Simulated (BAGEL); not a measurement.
# BCl (SMILES [B]Cl) at HF/def2-TZVPPD (density fitting with cc-pvqz-jkfit)

Aim: the vertical ionisation energy of BCl at HF/def2-TZVPPD (density fitting with cc-pvqz-jkfit), from 2 runs. 

Program for the calculation: BAGEL 1.2.2.

10 further runs of the same task are left out: 10 set aside as unsound or not needed.

## Step 1: The molecule

The species is BCl (2 atoms), meant as a singlet with charge 0. As SMILES, `[B]Cl`. Geometry: relaxed at PBE0-D4/def2-TZVP.

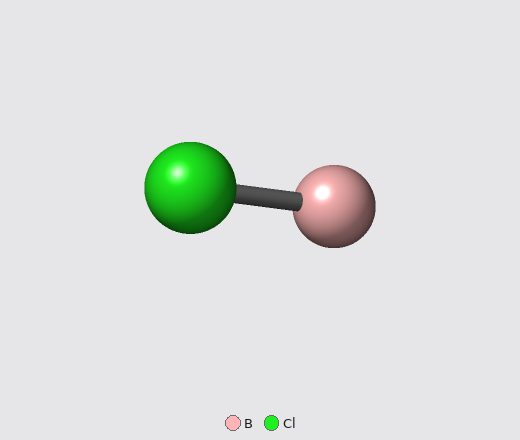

The structure, seen from a chosen angle (boron pink, chlorine green).

## Step 2: The energy at HF/def2-TZVPPD (density fitting with cc-pvqz-jkfit)

Input file job.json:

```json
{ "bagel" : [

{
  "title" : "molecule",
  "basis" : "def2-tzvppd.json",
  "df_basis" : "cc-pvqz-jkfit",
  "angstrom" : "true",
  "geometry" : [
    { "atom" : "B", "xyz" : [       0.000000,       0.000000,      -0.069660 ] },
    { "atom" : "Cl", "xyz" : [       0.000000,       0.000000,       1.648190 ] }
  ]
},

{
  "title" : "hf",
  "charge" : 0
},

{
  "title" : "print",
  "file" : "orbitals.molden",
  "orbitals" : "true"
}

]}
```

The basis set def2-TZVPPD is read from a file made from the Basis Set Exchange's data (not shown).

Launch:

```
$ BAGEL_NUM_THREADS=1 BAGEL job.json > job.out
```

The log of the run:

```text
* using 1 threads per process

  ===============================================================
  ===============================================================

  *** Geometry ***

  { "atom" : "B", "xyz" : [      0.000000,      0.000000,     -0.131638 ] },
  { "atom" : "Cl", "xyz" : [      0.000000,      0.000000,      3.114628 ] },

  Number of auxiliary basis functions:      254

  Since a DF basis is specified, we compute 2- and 3-index integrals:
    o Being stored without compression. Storage requirement is 0.016 GB

  Number of basis functions:       88
  Number of electrons      :       22

    * METHOD: MOLECULE                             0.07

  *** RHF ***

  === Nuclear Repulsion ===
    26.1839292761

      * DIIS with orbital gradients will be used.

  === RHF iteration (def2-tzvppd.json) ===
      0       -484.08820653          0.01100407           0.02
      1       -484.13441636          0.00630184           0.02
      2       -484.14720975          0.00122472           0.02
      3       -484.14864166          0.00035819           0.02
      4       -484.14875923          0.00012363           0.02
      5       -484.14877265          0.00003083           0.02
      6       -484.14877318          0.00000593           0.02
      7       -484.14877320          0.00000126           0.02
      8       -484.14877320          0.00000023           0.02
      9       -484.14877320          0.00000009           0.02
     10       -484.14877320          0.00000003           0.02
     11       -484.14877320          0.00000001           0.02
     12       -484.14877320          0.00000000           0.02
    * SCF iteration converged.

    * Permanent dipole moment:
           (    0.000000,     0.000000,    -0.570757) a.u.

    * METHOD: HF                                   0.35

    * METHOD: PRINT                                0.02

  ===============================================================
```

It took 0.61 s on 1 thread of Arm Neoverse V1, shared host.

## Step 3: The doublet cation, same level

Input file input.json:

```json
{ "bagel": [

{
  "title": "molecule",
  "basis": "def2-tzvppd.json",
  "df_basis": "cc-pvqz-jkfit",
  "angstrom": "true",
  "geometry": [
    { "atom": "B", "xyz": [       0.000000,       0.000000,      -0.069660 ] },
    { "atom": "Cl", "xyz": [       0.000000,       0.000000,       1.648190 ] }
  ]
},

{
  "title": "uhf",
  "charge": 1,
  "nopen": 1
},

{
  "title": "print",
  "file": "orbitals.molden",
  "orbitals": "true"
}

]}
```

The basis set def2-TZVPPD is read from a file made from the Basis Set Exchange's data (not shown).

Launch:

```
$ BAGEL_NUM_THREADS=1 BAGEL input.json > input.out
```

The log of the run:

```text
* using 1 threads per process

  ===============================================================
  ===============================================================

  *** Geometry ***

  { "atom" : "B", "xyz" : [      0.000000,      0.000000,     -0.131638 ] },
  { "atom" : "Cl", "xyz" : [      0.000000,      0.000000,      3.114628 ] },

  Number of auxiliary basis functions:      254

  Since a DF basis is specified, we compute 2- and 3-index integrals:
    o Being stored without compression. Storage requirement is 0.016 GB

  Number of basis functions:       88
  Number of electrons      :       22

    * METHOD: MOLECULE                             0.06

  *** Open-shell HF ***

  === Nuclear Repulsion ===
    26.1839292761

      * DIIS with orbital gradients will be used.

  === UHF iteration (def2-tzvppd.json) ===
      0       -483.69797844          0.02806871           0.04
      1       -483.78438281          0.01832947           0.04
      2       -483.80750077          0.01059272           0.04
      3       -483.81611094          0.00176591           0.04
      4       -483.81781949          0.00042119           0.04
      5       -483.81795999          0.00014737           0.04
      6       -483.81801524          0.00007014           0.04
      7       -483.81803492          0.00003103           0.04
      8       -483.81804063          0.00000600           0.04
      9       -483.81804109          0.00000309           0.04
     10       -483.81804130          0.00000132           0.04
     11       -483.81804137          0.00000087           0.04
     12       -483.81804141          0.00000017           0.04
     13       -483.81804141          0.00000006           0.04
     14       -483.81804141          0.00000002           0.04
     15       -483.81804141          0.00000001           0.04
     16       -483.81804141          0.00000001           0.04
    * SCF iteration converged.

    * S^2 (UHF) is 0.7604

    * Permanent dipole moment:
           (    0.000000,    -0.000000,     1.606622) a.u.

    * METHOD: UHF                                  0.77

    * METHOD: PRINT                                0.02

  ===============================================================
```

Run time: 0.99 s. Hardware: 1 thread of Arm Neoverse V1, shared host.

## Step 4: What came out

At HF/def2-TZVPPD (density fitting with cc-pvqz-jkfit):

```
                                          quantity          value
                         singlet BCl: total energy  -484.14877 Eh
                        singlet BCl: dipole moment         1.45 D
                          singlet BCl: HOMO energy      -10.35 eV
                          singlet BCl: LUMO energy        1.36 eV
                        singlet BCl: HOMO–LUMO gap       11.71 eV
                      doublet cation: total energy  -483.81804 Eh
                              doublet cation: ⟨S²⟩          0.760
vertical ionisation energy (to the doublet cation)       9.000 eV
```

The vertical ionisation energy comes to 9.00 eV (208 kcal/mol). −ε(HOMO) before ionisation, 10.35 eV, is 1.35 eV above this ionisation energy.
